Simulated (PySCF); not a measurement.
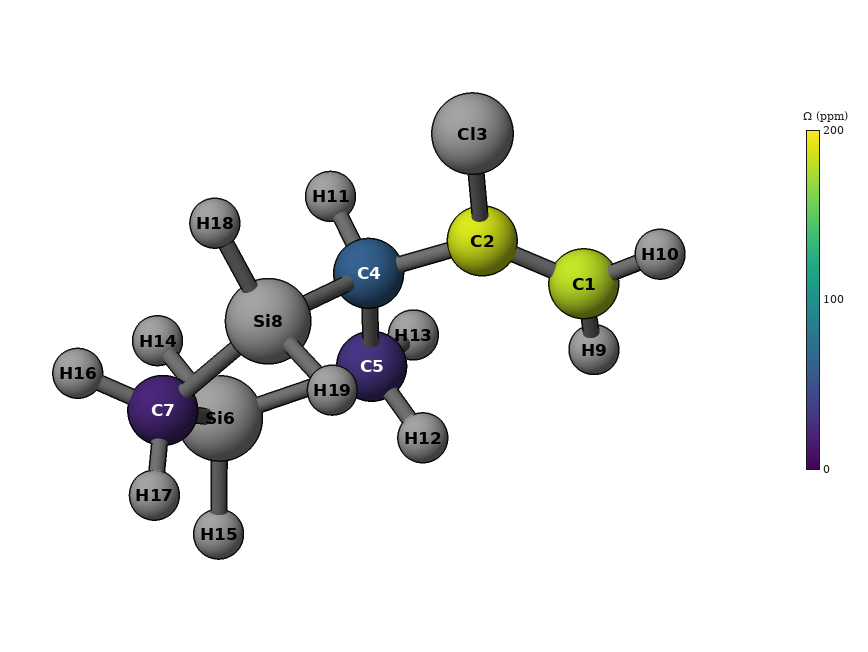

The C atoms are coloured by the span of their shielding tensor. The geometry was computed by an optimisation with GFN2-xTB. No frequency run is at hand to confirm it as a minimum. Properties computed with GIAO PBE0/pcSseg-1 NMR shielding, non-relativistic, gas phase (PySCF 2.14.0). Principal shieldings σ11 ≤ σ22 ≤ σ33, span Ω = σ33 − σ11, skew κ = 3(σiso − σ22)/Ω.

Give the shielding tensors of the C atoms.

| atom | σ11 | σ22 | σ33 | σiso | Ω | κ |
| --- | --- | --- | --- | --- | --- | --- |
| C1 | −22.7 | 95.3 | 157.2 | 76.6 | 180.0 | −0.31 |
| C2 | −86.4 | 66.3 | 100.1 | 26.6 | 186.5 | −0.64 |
| C4 | 119.7 | 139.5 | 181.0 | 146.7 | 61.4 | 0.35 |
| C5 | 156.7 | 171.9 | 187.1 | 171.9 | 30.4 | 0.00 |
| C7 | 190.7 | 203.9 | 212.3 | 202.3 | 21.6 | −0.22 |

Shieldings and span in ppm.

The geometry is semi-empirical. Around Si such bond lengths and angles can be off by a tenth of an ångström or more and by several degrees, and values that hang on the shape move with them.

Cost: the PBE0/pcSseg-1 NMR shielding run behind this (19 atoms in its input) took 94 s on one thread of Arm Neoverse N1, with a peak memory of 1 GiB. The host was shared with other jobs.
